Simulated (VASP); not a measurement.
# Ni(110): what the settings do to the work function, part 2 of 6

How far does the level below the vacuum of Ni(110) depend on the numerical settings, and how far on the functional?

VASP 6.6.1, plane waves and PAW; the level of theory is named at each step.

Still holding for the runs below: The magnetic state follows from one typed start and may not be the lowest.

So far, highest filled level below the vacuum (eV): step 2 (the base run) 4.51.

**3. Another mesh, mesh points along a 2, k-mesh 2×3×1**

Level of this step: PBE, spin-polarised from a ferromagnetic start; plane waves and PAW (Ni) (VASP).

The mesh decides how well the Fermi level or the band edge is found.

The input, INCAR:

```
SYSTEM = Ni
PREC = Normal
ENCUT = 350
EDIFF = 1E-06
NELM = 120
ISMEAR = 1
SIGMA = 0.1
LREAL = .FALSE.
ALGO = Normal
GGA = PE
NBANDS = 51
ISPIN = 2
MAGMOM = 1 1 1 1 1 1 1
LASPH = .TRUE.
LMAXMIX = 4
LORBIT = 11
LWAVE = .FALSE.
LCHARG = .FALSE.
NCORE = 4
IDIPOL = 3
LDIPOL = .TRUE.
DIPOL = 0.5 0.5 0.5
LVHAR = .TRUE.
LVACPOTAV = .TRUE.
```

The input, POSCAR:

```
Ni
1.0
    3.5200000000      0.0000000000      0.0000000000
    0.0000000000      2.4890158698      0.0000000000
    0.0000000000      0.0000000000     25.4670476093
Ni
7
Direct
    0.0000000000      0.0000000000      0.3533978551
    0.5000000000      0.5000000000      0.4022652367
    0.0000000000      0.0000000000      0.4511326184
    0.5000000000      0.5000000000      0.5000000000
    0.0000000000      0.0000000000      0.5488673816
    0.5000000000      0.5000000000      0.5977347633
    0.0000000000      0.0000000000      0.6466021449
```

The input, KPOINTS:

```
Automatic mesh
0
Gamma
2 3 1
0 0 0
```

The projector-augmented-wave data sets are Ni (PBE family, release 64).

On the command line:

```
$ mpirun -np 4 vasp_std
```

What it wrote:

```text
[banner, memory and clock lines left out]
running    4 mpi-ranks, on    1 nodes
 distrk:  each k-point on    4 cores,    1 groups
 distr:  one band on    4 cores,    1 groups

 POSCAR found type information on POSCAR Ni
 POSCAR found :  1 types and       7 ions
 LDA part: xc-table for (Slater+PW92), standard interpolation
 POSCAR, INCAR and KPOINTS ok, starting setup
 FFT: planning ... GRIDC
 FFT: planning ... GRID_SOFT
 FFT: planning ... GRID
 WAVECAR not read
 entering main loop
       N       E                     dE             d eps       ncg     rms          rms(c)
DAV:   1     0.435491931071E+03    0.43549E+03   -0.24966E+04   816   0.111E+03
DAV:   2    -0.978144827513E+01   -0.44527E+03   -0.42126E+03   819   0.286E+02
DAV:   3    -0.417915449271E+02   -0.32010E+02   -0.30152E+02   889   0.107E+02
DAV:   4    -0.423128401413E+02   -0.52130E+00   -0.52037E+00   933   0.158E+01
DAV:   5    -0.423270153539E+02   -0.14175E-01   -0.14175E-01  1266   0.153E+00    0.265E+01
DAV:   6    -0.509318677127E+02   -0.86049E+01   -0.71175E+01   921   0.148E+02    0.500E+01
DAV:   7    -0.440200847014E+02    0.69118E+01   -0.88343E+01   924   0.116E+02    0.365E+01
DAV:   8    -0.399757355553E+02    0.40443E+01   -0.25161E+01   998   0.814E+01    0.370E+01
DAV:   9    -0.370035786892E+02    0.29722E+01   -0.16237E+01  1025   0.631E+01    0.238E+01
DAV:  10    -0.390257022033E+02   -0.20221E+01   -0.11163E+01   980   0.643E+01    0.412E+01
DAV:  11    -0.354667852206E+02    0.35589E+01   -0.41698E+01   980   0.459E+01    0.143E+01
DAV:  12    -0.347366560925E+02    0.73013E+00   -0.19102E+00   965   0.226E+01    0.752E+00
DAV:  13    -0.348607525865E+02   -0.12410E+00   -0.61488E-01  1082   0.938E+00    0.977E+00
DAV:  14    -0.348278655019E+02    0.32887E-01   -0.16797E-01   838   0.469E+00    0.798E+00
DAV:  15    -0.348586376573E+02   -0.30772E-01   -0.10068E-01   841   0.329E+00    0.829E+00
DAV:  16    -0.348413746391E+02    0.17263E-01   -0.15108E-01   923   0.521E+00    0.862E+00
DAV:  17    -0.347808117445E+02    0.60563E-01   -0.61778E-02  1039   0.519E+00    0.437E+00
DAV:  18    -0.347565715324E+02    0.24240E-01   -0.62350E-02  1286   0.356E+00    0.165E+00
DAV:  19    -0.347608857510E+02   -0.43142E-02   -0.13738E-02   873   0.928E-01    0.184E+00
DAV:  20    -0.347694134686E+02   -0.85277E-02   -0.24995E-03   925   0.866E-01    0.159E+00
DAV:  21    -0.347932980303E+02   -0.23885E-01   -0.34516E-03   930   0.789E-01    0.111E+00
DAV:  22    -0.348346237555E+02   -0.41326E-01   -0.71250E-03   844   0.815E-01    0.822E-01
DAV:  23    -0.348627464021E+02   -0.28123E-01   -0.32874E-03   888   0.875E-01    0.917E-01
DAV:  24    -0.349034366168E+02   -0.40690E-01   -0.66428E-03   892   0.110E+00    0.742E-01
DAV:  25    -0.349515022948E+02   -0.48066E-01   -0.74802E-03   880   0.664E-01    0.828E-01
DAV:  26    -0.349970507384E+02   -0.45548E-01   -0.61682E-03   837   0.394E-01    0.514E-01
DAV:  27    -0.350246477227E+02   -0.27597E-01   -0.43233E-03   864   0.379E-01    0.416E-01
DAV:  28    -0.350371746786E+02   -0.12527E-01   -0.21378E-03   851   0.259E-01    0.322E-01
DAV:  29    -0.350428716449E+02   -0.56970E-02   -0.47042E-04   852   0.181E-01    0.338E-01
DAV:  30    -0.350470383959E+02   -0.41668E-02   -0.26118E-04   858   0.196E-01    0.137E-01
[...]
DAV:  39    -0.350608000435E+02   -0.13092E-03   -0.29306E-06   676   0.128E-02    0.708E-03
DAV:  40    -0.350608736381E+02   -0.73595E-04   -0.13056E-06   633   0.928E-03    0.385E-03
DAV:  41    -0.350609371968E+02   -0.63559E-04   -0.11661E-06   628   0.641E-03    0.392E-03
DAV:  42    -0.350609643282E+02   -0.27131E-04   -0.33485E-07   595   0.352E-03    0.541E-03
DAV:  43    -0.350609737562E+02   -0.94280E-05   -0.80436E-08   562   0.275E-03    0.447E-03
DAV:  44    -0.350609863737E+02   -0.12618E-04   -0.12464E-07   567   0.270E-03    0.231E-03
DAV:  45    -0.350609925028E+02   -0.61291E-05   -0.45136E-08   576   0.161E-03    0.137E-03
DAV:  46    -0.350609986255E+02   -0.61226E-05   -0.29694E-08   570   0.111E-03    0.974E-04
DAV:  47    -0.350610028795E+02   -0.42540E-05   -0.17548E-08   562   0.125E-03    0.701E-04
DAV:  48    -0.350610059554E+02   -0.30759E-05   -0.18675E-08   563   0.951E-04    0.334E-04
DAV:  49    -0.350610069930E+02   -0.10376E-05   -0.67475E-09   539   0.640E-04    0.521E-04
DAV:  50    -0.350610076152E+02   -0.62216E-06   -0.36579E-09   530   0.778E-04
 [... a notice as in an earlier step ...]

   1 F= -.35061008E+02 E0= -.35061841E+02  d E =0.250070E-02  mag=     5.9366
```

Elapsed: 26 s, on 4 MPI ranks of Intel Xeon 6975P-C (Granite Rapids), shared host; peak memory 0.46 GiB.

From OUTCAR (step 3):

```text
The static configuration has the point symmetry D_2h.

 Found      4 irreducible k-points:

   k-points           NKPTS =      4   k-points in BZ     NKDIM =      4   number of bands    NBANDS=     51

   NELECT =      70.0000    total number of electrons

 E-fermi :   0.2386

 spin component 1
 k-point     1 :       0.0000    0.0000    0.0000
  band No.  band energies     occupation
    ...
     35      -0.6142      1.00000
     36      -0.5731      1.00000
     37      -0.4800      1.00000
     38      -0.4256      1.00000
     39      -0.1823      1.00000
     40       1.3156     -0.00000
     41       3.2558      0.00000
     42       3.5434      0.00000
     43       4.4476      0.00000
     44       5.0418      0.00000
    ...

 k-point     2 :       0.5000    0.0000    0.0000
  band No.  band energies     occupation
    ...
     37      -0.5021      1.00000
     38      -0.4698      1.00000
     39      -0.4543      1.00000
     40      -0.2426      1.00000
     41       0.1079      1.03454
     42       0.4228     -0.01286
     43       2.1176     -0.00000
     44       2.4090      0.00000
     45       6.2074      0.00000
     46       6.6918      0.00000
    ...

 k-point     3 :       0.0000    0.3333    0.0000
  band No.  band energies     occupation
    ...
     34      -0.5416      1.00000
     35      -0.5389      1.00000
     36      -0.4814      1.00000
     37      -0.4560      1.00000
     38      -0.4288      1.00000
     39       1.2621     -0.00000
     40       3.3695      0.00000
     41       5.1941      0.00000
     42       5.2889      0.00000
     43       6.5370      0.00000
    ...

 k-point     4 :       0.5000    0.3333    0.0000
  band No.  band energies     occupation
    ...
     32      -0.7773      1.00000
     33      -0.7374      1.00000
     34      -0.6383      1.00000
     35      -0.5927      1.00000
     36       0.1765      0.92927
     37       0.3648     -0.03525
     38       1.2404     -0.00000
     39       1.5930     -0.00000
     40       2.6394      0.00000
     41       3.3326      0.00000
    ...

  Total       -3.0580465      1.1291350     -2.9917558      0.0000000      0.0000000      0.0000000
  in kB      -21.9586555      8.1078838    -21.4826469      0.0000000      0.0000000      0.0000000
  external PRESSURE =     -11.7778062 kB  Pullay stress =       0.0000000 kB

 POSITION                                       TOTAL-FORCE (eV/Angst)
 -----------------------------------------------------------------------------------
      0.00000      0.00000      9.00000        -0.000000     -0.000000      0.871625
      1.76000      1.24451     10.24451         0.000000      0.000000     -0.734065
      0.00000      0.00000     11.48902         0.000000      0.000000     -0.024978
      1.76000      1.24451     12.73352         0.000000      0.000000      0.000000
      0.00000      0.00000     13.97803        -0.000000      0.000000      0.024978
      1.76000      1.24451     15.22254         0.000000      0.000000      0.734065
      0.00000      0.00000     16.46705         0.000000      0.000000     -0.871625
 -----------------------------------------------------------------------------------
    total drift:                                0.000000      0.000000      0.000000

  FREE ENERGIE OF THE ION-ELECTRON SYSTEM (eV)
  ---------------------------------------------------
  free  energy   TOTEN  =       -35.0610076152 eV

  energy  without entropy=      -35.0635083157  energy(sigma->0) =      -35.06184118

 vacuum level on the upper side and lower side of the slab         4.783         4.783

 total charge
# of ion       s       p       d       tot
------------------------------------------
    1        0.468   0.314   8.275   9.057
    2        0.503   0.476   8.260   9.238
    3        0.506   0.512   8.270   9.288
    4        0.510   0.505   8.275   9.291
    5        0.506   0.512   8.270   9.288
    6        0.503   0.476   8.260   9.238
    7        0.468   0.314   8.275   9.057
--------------------------------------------------
tot          3.463   3.108  57.886  64.457

 magnetization (x)
# of ion       s       p       d       tot
------------------------------------------
    1        0.001  -0.007   0.925   0.918
    2       -0.006  -0.017   0.871   0.848
    3       -0.001  -0.015   0.840   0.824
    4       -0.006  -0.014   0.813   0.793
    5       -0.001  -0.015   0.840   0.824
    6       -0.006  -0.017   0.871   0.848
    7        0.001  -0.007   0.925   0.918
--------------------------------------------------
tot         -0.020  -0.092   6.084   5.972

[... 7 parts as in an earlier step ...]

[... 6 further parts left out ...]
```

This step gave:

* electronic cycles: 50
* free energy (TOTEN): -35.06 eV
* energy at zero smearing: -35.06 eV
* Fermi energy: 0.2386 eV
* moment of the cell, from the last line of the log: 5.94 μB
* vacuum levels: 4.783, 4.783 eV
* work functions of the upper and lower face: 4.544, 4.544 eV
* highest filled level below the vacuum: 4.544 eV

Spin moment in the PAW sphere by atom:

| atom | spin moment in the PAW sphere (μB) |
| --- | --- |
| Ni1 | 0.918 |
| Ni2 | 0.848 |
| Ni3 | 0.824 |
| Ni4 | 0.793 |
| Ni5 | 0.824 |
| Ni6 | 0.848 |
| Ni7 | 0.918 |

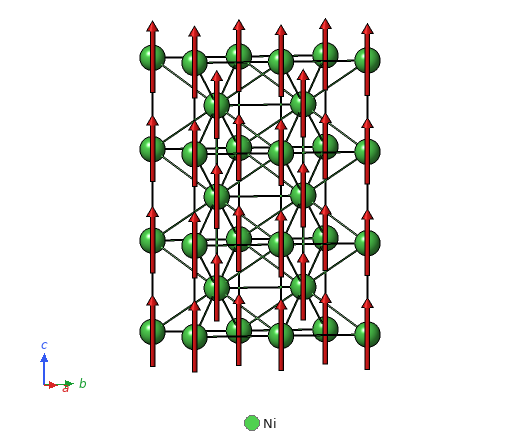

Spin moment in the PAW sphere as arrows, the longest 0.918 μB. Up and down stand for the sign. Arrows give size and sign along the axis of quantisation, drawn up and down the page. 1×2×1 cells are drawn. Some periodic images of atoms are drawn too.

Force by atom:

| atom | x (eV/Å) | y (eV/Å) | z (eV/Å) | size |
| --- | --- | --- | --- | --- |
| Ni1 | 0.000 | 0.000 | 0.872 | 0.872 |
| Ni2 | 0.000 | 0.000 | -0.734 | 0.734 |
| Ni3 | 0.000 | 0.000 | -0.025 | 0.025 |
| Ni4 | 0.000 | 0.000 | 0.000 | 0.000 |
| Ni5 | 0.000 | 0.000 | 0.025 | 0.025 |
| Ni6 | 0.000 | 0.000 | 0.734 | 0.734 |
| Ni7 | 0.000 | 0.000 | -0.872 | 0.872 |

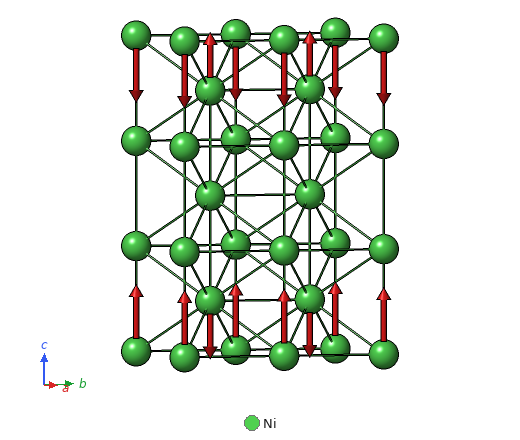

Force as arrows, the longest 0.872 eV/Å. 1×2×1 cells are drawn. Some periodic images of atoms are drawn too.

Against the base run its depth below the vacuum changes by +0.04 eV and the energy by +100.0 meV an atom.

**4. Another mesh, mesh points along a 4, k-mesh 4×6×1**

INCAR, as its differences from that of step 3:

```diff
@@ -18,3 +18,4 @@
 LCHARG = .FALSE.
-NCORE = 4
+KPAR = 2
+NCORE = 2
 IDIPOL = 3
```

POSCAR is that of step 3.

The input, KPOINTS:

```
Automatic mesh
0
Gamma
4 6 1
0 0 0
```

On the command line:

```
$ mpirun -np 4 vasp_std
```

What it wrote:

```text
[banner, memory and clock lines left out]
running    4 mpi-ranks, on    1 nodes
[...]
LDA part: xc-table for (Slater+PW92), standard interpolation
 POSCAR, INCAR and KPOINTS ok, starting setup
[...]
entering main loop
       N       E                     dE             d eps       ncg     rms          rms(c)
DAV:   1     0.436922860908E+03    0.43692E+03   -0.24785E+04  2456   0.111E+03
DAV:   2    -0.924205438808E+01   -0.44616E+03   -0.42248E+03  2470   0.286E+02
DAV:   3    -0.417901271650E+02   -0.32548E+02   -0.30737E+02  2643   0.107E+02
DAV:   4    -0.423468163851E+02   -0.55669E+00   -0.55557E+00  2707   0.163E+01
[...]
DAV:  44    -0.357836705625E+02   -0.32700E-05   -0.30590E-08  1644   0.152E-03    0.127E-03
DAV:  45    -0.357836719402E+02   -0.13776E-05   -0.12289E-08  1554   0.966E-04    0.854E-04
DAV:  46    -0.357836724624E+02   -0.52221E-06   -0.46752E-09  1566   0.828E-04
 [... a notice as in an earlier step ...]

   1 F= -.35783672E+02 E0= -.35784952E+02  d E =0.383742E-02  mag=     4.7525
```

The job ended after 45 s (4 MPI ranks; peak memory 0.73 GiB; 2.4 min of CPU time).

Parts of OUTCAR (step 4):

```text
  Total       -3.9270741     -3.1378025     -2.0531619     -0.0000000      0.0000000      0.0000000
  in kB      -28.1988083    -22.5313522    -14.7429653     -0.0000000      0.0000000      0.0000000
  external PRESSURE =     -21.8243753 kB  Pullay stress =       0.0000000 kB

 POSITION                                       TOTAL-FORCE (eV/Angst)
 -----------------------------------------------------------------------------------
      0.00000      0.00000      9.00000        -0.000000     -0.000000      0.637694
      1.76000      1.24451     10.24451         0.000000     -0.000000     -0.500410
      0.00000      0.00000     11.48902         0.000000     -0.000000     -0.170281
      1.76000      1.24451     12.73352         0.000000     -0.000000      0.000000
      0.00000      0.00000     13.97803         0.000000      0.000000      0.170281
      1.76000      1.24451     15.22254         0.000000     -0.000000      0.500410
      0.00000      0.00000     16.46705         0.000000     -0.000000     -0.637694
 -----------------------------------------------------------------------------------
    total drift:                                0.000000      0.000000      0.000000

  FREE ENERGIE OF THE ION-ELECTRON SYSTEM (eV)
  ---------------------------------------------------
  free  energy   TOTEN  =       -35.7836724624 eV

  energy  without entropy=      -35.7875098838  energy(sigma->0) =      -35.78495160

 magnetization (x)
# of ion       s       p       d       tot
------------------------------------------
    1        0.001  -0.015   0.776   0.761
    2       -0.008  -0.026   0.706   0.672
    3       -0.008  -0.027   0.708   0.674
    4       -0.008  -0.026   0.644   0.609
    5       -0.008  -0.027   0.708   0.674
    6       -0.008  -0.026   0.706   0.672
    7        0.001  -0.015   0.776   0.761
--------------------------------------------------
tot         -0.037  -0.161   5.022   4.825

[... 1 part as in an earlier step ...]

[... 2 further parts left out ...]
[key lines of the parts left out:]
E-fermi :   0.2572
```

Against the base run its depth below the vacuum changes by +0.04 eV and the energy by -3.3 meV an atom.

**5. Another mesh, mesh points along a 10, k-mesh 10×15×1**

INCAR, as its differences from that of step 4:

```diff
@@ -18,4 +18,3 @@
 LCHARG = .FALSE.
-KPAR = 2
-NCORE = 2
+KPAR = 4
 IDIPOL = 3
```

POSCAR is that of step 4.

The input, KPOINTS:

```
Automatic mesh
0
Gamma
10 15 1
0 0 0
```

On the command line:

```
$ mpirun -np 4 vasp_std
```

What it wrote:

```text
[... set-up lines as in an earlier step ...]
 entering main loop
       N       E                     dE             d eps       ncg     rms          rms(c)
DAV:   1     0.433471520392E+03    0.43347E+03   -0.24703E+04  9824   0.111E+03
DAV:   2    -0.996034680187E+01   -0.44343E+03   -0.41981E+03  9849   0.286E+02
DAV:   3    -0.418003876744E+02   -0.31840E+02   -0.30202E+02 10619   0.107E+02
DAV:   4    -0.423264465236E+02   -0.52606E+00   -0.52505E+00 10964   0.158E+01
[...]
DAV:  41    -0.357547735055E+02   -0.15609E-05   -0.23107E-08  6504   0.132E-03    0.160E-03
DAV:  42    -0.357547752071E+02   -0.17016E-05   -0.17513E-08  6647   0.940E-04    0.179E-03
DAV:  43    -0.357547759362E+02   -0.72915E-06   -0.99021E-09  6585   0.968E-04
 [... a notice as in an earlier step ...]

   1 F= -.35754776E+02 E0= -.35755098E+02  d E =0.965367E-03  mag=     4.8284
```

Wall time 1.8 min (4 MPI ranks); peak memory 1.8 GiB.

From OUTCAR (step 5):

```text
  Total       -3.6327787     -3.1382509     -2.2516633      0.0000000      0.0000000      0.0000000
  in kB      -26.0855862    -22.5345723    -16.1683277      0.0000000      0.0000000      0.0000000
  external PRESSURE =     -21.5961621 kB  Pullay stress =       0.0000000 kB

 POSITION                                       TOTAL-FORCE (eV/Angst)
 -----------------------------------------------------------------------------------
      0.00000      0.00000      9.00000        -0.000000      0.000000      0.632177
      1.76000      1.24451     10.24451         0.000000     -0.000000     -0.473707
      0.00000      0.00000     11.48902         0.000000      0.000000     -0.127734
      1.76000      1.24451     12.73352         0.000000     -0.000000      0.000000
      0.00000      0.00000     13.97803         0.000000     -0.000000      0.127734
      1.76000      1.24451     15.22254         0.000000     -0.000000      0.473707
      0.00000      0.00000     16.46705        -0.000000     -0.000000     -0.632177
 -----------------------------------------------------------------------------------
    total drift:                                0.000000      0.000000      0.000000

  FREE ENERGIE OF THE ION-ELECTRON SYSTEM (eV)
  ---------------------------------------------------
  free  energy   TOTEN  =       -35.7547759362 eV

  energy  without entropy=      -35.7557413036  energy(sigma->0) =      -35.75509773

 magnetization (x)
# of ion       s       p       d       tot
------------------------------------------
    1        0.000  -0.016   0.783   0.767
    2       -0.007  -0.026   0.720   0.687
    3       -0.007  -0.026   0.715   0.682
    4       -0.007  -0.025   0.662   0.631
    5       -0.007  -0.026   0.715   0.682
    6       -0.007  -0.026   0.720   0.687
    7        0.000  -0.016   0.783   0.767
--------------------------------------------------
tot         -0.034  -0.160   5.098   4.904

[... 1 part as in an earlier step ...]

[... 2 further parts left out ...]
[key lines of the parts left out:]
E-fermi :   0.2685
```

Against the base run its depth below the vacuum changes by +0.02 eV and the energy by +1.0 meV an atom.

**6. The series together**

Times are for 4 MPI ranks of Intel Xeon 6975P-C (Granite Rapids), shared host. The series side by side:

| no. | mesh points along a | highest filled level below the vacuum (eV) | energy at zero smearing (eV) | time | memory (GiB) |
| --- | --- | --- | --- | --- | --- |
| 1 | 2 | 4.544 | -35.06 | 26 s | 0.46 |
| 2 | 4 | 4.543 | -35.78 | 45 s | 0.73 |
| 3 | 10 | 4.527 | -35.76 | 1.8 min | 1.8 |

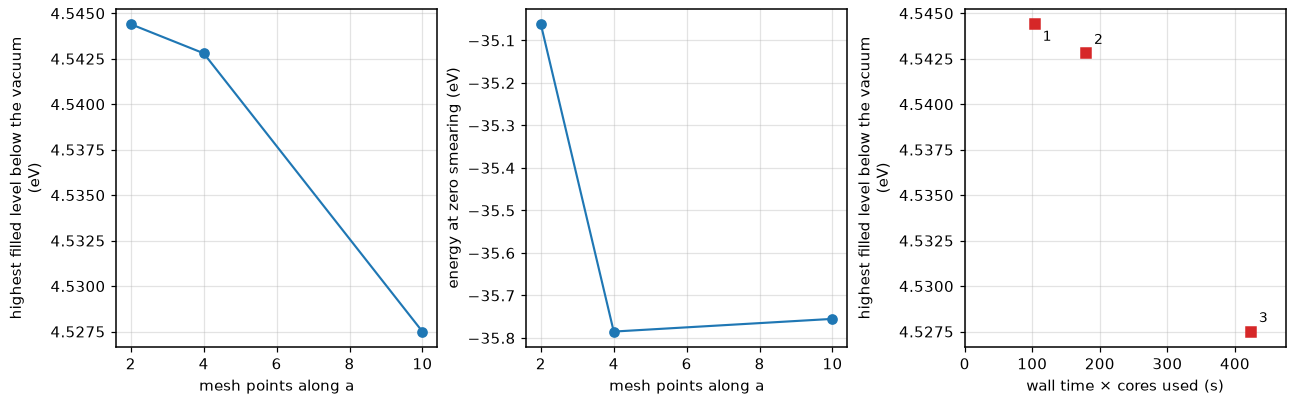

The series as plots; the last panel sets the first result against cost, with the runs numbered as in the table.

(Part 2 of 6 ends here.)

[Lines on the potential files, build, host, timing and source positions are cut from VASP's logs without a mark.]

[Logs are printed without paths, hosts, clocks, repeated set-up lines and the standing remarks that a program may print on its own settings, such as how far it seeks lower states.]

[Hosts, paths, dates, database ids (printed as entryN), source tags and the programs' standing remarks are cut or masked in the printed files.]

[Runs that stopped without an error message from VASP are left out.]

[In band tables of VASP the shares of atoms and orbitals are scaled to a sum of 1 inside the atoms' spheres.]
